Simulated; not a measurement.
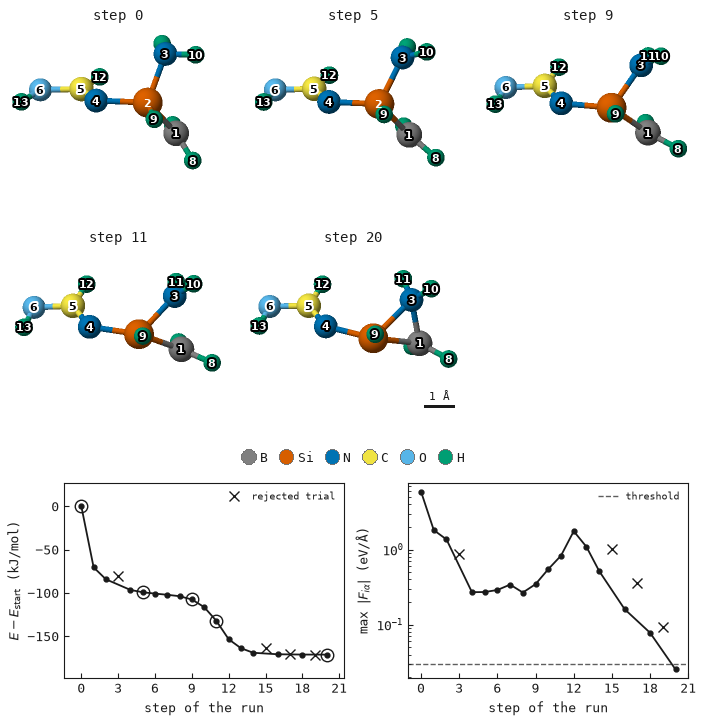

Frames of a relaxation of CH$_{7}$BN$_{2}$OSi (coarse preliminary run), marked on the history of the run. A ball-and-stick model, seen at a tilt.

The start comes from a force field.

Level of theory: RKS PBE-D4/def2-SVP. (force threshold 0.03 eV/Å; at most 200 steps)

### Describe the path.

The largest move after the best rigid fit is that of an H atom, 1.11 Å. By element the largest moves are H 1.11 Å, N 1.05 Å, Si 0.57 Å, B 0.51 Å, C 0.34 Å, O 0.28 Å. Among the contacts that change: B–N 2.996 → 1.611 Å, N–Si 1.768 → 1.945 Å, B–H 1.131 → 1.218 Å, C–O 1.412 → 1.349 Å. Bond angles that change, for instance: B–Si–N 108.1° → 48.4°, C–O–H 123.3° → 105.4°, B–Si–H 109.5° → 124.8°. After 16 accepted moves (20 points after the start) the energy has fallen by 171.1 kJ/mol. The largest force component goes from 5.9 to 0.025 eV/Å. The line search rejected the trial steps at points 3, 15, 17, 19 of the run, counted from 0. The run took 40 s on 4 threads of Arm Neoverse V1 (shared host). From step 0 to 5: an H atom moves most (0.38 Å), energy −99.1 kJ/mol. From step 5 to 9: an H atom moves most (0.44 Å), energy −8.34 kJ/mol. From step 9 to 11: N and H atoms move most (0.36 Å), energy −24.8 kJ/mol. From step 11 to 20: an H atom moves most (0.32 Å), energy −38.9 kJ/mol.

| step | E − E(0), kJ/mol | largest force component, eV/Å | note |
| --- | --- | --- | --- |
| 0 | 0.00 | 5.9166 |  |
| 1 | -70.31 | 1.8172 |  |
| 2 | -84.09 | 1.3658 |  |
| 3 | -80.66 | 0.8744 | rejected |
| 4 | -96.39 | 0.2708 |  |
| 5 | -99.06 | 0.2720 |  |
| 6 | -100.61 | 0.2896 |  |
| 7 | -101.96 | 0.3416 |  |
| 8 | -103.61 | 0.2679 |  |
| 9 | -107.40 | 0.3464 |  |
| 10 | -116.13 | 0.5488 |  |
| 11 | -132.15 | 0.8306 |  |
| 12 | -153.32 | 1.7589 |  |
| 13 | -163.64 | 1.0882 |  |
| 14 | -168.91 | 0.5172 |  |
| 15 | -163.55 | 1.0151 | rejected |
| 16 | -170.65 | 0.1607 |  |
| 17 | -170.63 | 0.3643 | rejected |
| 18 | -170.98 | 0.0779 |  |
| 19 | -170.92 | 0.0942 | rejected |
| 20 | -171.05 | 0.0253 |  |
